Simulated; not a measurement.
## Single-point calculation, with input and output: Si$_{2}$NH$_{6}$Cl

System: Si$_{2}$NH$_{6}$Cl, SMILES [SiH3]N[SiH2]Cl.
Method: SVWN5/def2-SVP, RKS.

The geometry comes from this level: PBE0-D4/def2-TZVP.

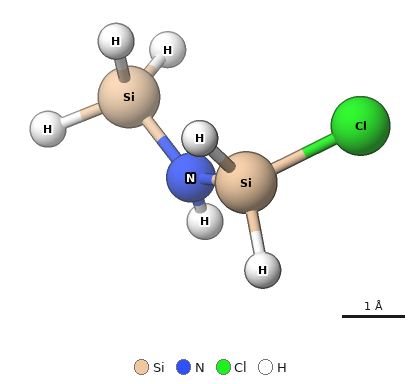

The input geometry (ball-and-stick view, seen at a tilt).

### Input
```yaml
crystal:
  periodic: [false, false, false]
  atoms:
    - {symbol: Si, position_ang: [-0.375100, 1.453700, 0.454700]}
    - {symbol: "N", position_ang: [0.207800, -0.171100, 0.616800]}
    - {symbol: Si, position_ang: [0.479300, -1.307600, -0.629300]}
    - {symbol: Cl, position_ang: [-1.223800, -2.339800, -1.175500]}
    - {symbol: H, position_ang: [-0.292600, 1.791900, -0.987400]}
    - {symbol: H, position_ang: [-1.780500, 1.597900, 0.919500]}
    - {symbol: H, position_ang: [0.465000, 2.389000, 1.248200]}
    - {symbol: H, position_ang: [0.223500, -0.545900, 1.555800]}
    - {symbol: H, position_ang: [0.936900, -0.590100, -1.836900]}
    - {symbol: H, position_ang: [1.442500, -2.329100, -0.163000]}
basis:
  gaussian:
    orbitals: def2-SVP
total_charge: 0
hamiltonian:
  xc: {name: SVWN5}
accuracy: high
output: {orbitals: {seedname: orbitals}}
```

Hardware: 1 thread of Arm Neoverse V2, 24 GiB of memory available, shared host.

Launched with:
```bash
dft run in.yaml --threads 1 --pin off --max-ram 2610MiB --events-out events.jsonl --progress --plain --runs-dir runs
```

### The program's output
```
Functional definition: SVWN5
  name "SVWN5"
  exchange = slater_x
  correlation = vwn5_c
2155 factors; integrals over basis functions are off by at most 9.7e-9 eV
mean field evaluation 1: about -29733.0818 eV, gradient 6.2e1 eV
mean field evaluation 2: about -29700.4017 eV, gradient 1.2e2 eV
mean field evaluation 4: about -29740.9881 eV, gradient 5.6e0 eV
mean field evaluation 8: about -29741.0658 eV, gradient 4.8e-1 eV
mean field evaluation 16: about -29741.0665 eV, gradient 9.3e-6 eV
mean field -29741.06647984 eV, -1092.9640339152 hartree, gradient 7.7e-8 eV, S^2 0.000000; 0 other end points of the search recorded, 0 dependent functions left out
reference -29741.06648324 eV, -1092.9640340400 hartree; 29, 29 occupied and 69, 69 virtual orbitals, 2155 factors
Total energy: -29741.06648324 eV, -1092.9640340400 hartree
```

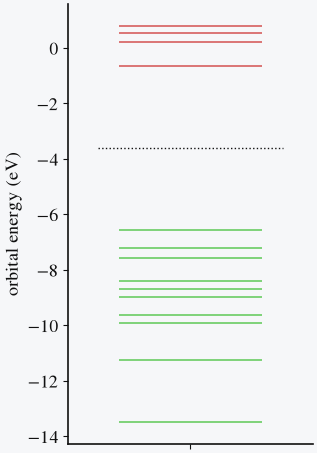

Orbital energies near the frontier; the dotted line parts filled from empty levels, and levels within 0.02 eV of each other stand side by side. Highest filled −6.58 eV, lowest empty −0.67 eV, 5.91 eV apart.

### Results in brief

```tsv
quantity	value
outcome	converged
total energy	−1092.964034 hartree
basis functions	98
SCF solution under orbital rotations	stable
HOMO	−6.58 eV
LUMO	−0.67 eV
wall time	4.8 s
peak memory	0.25 GiB
```
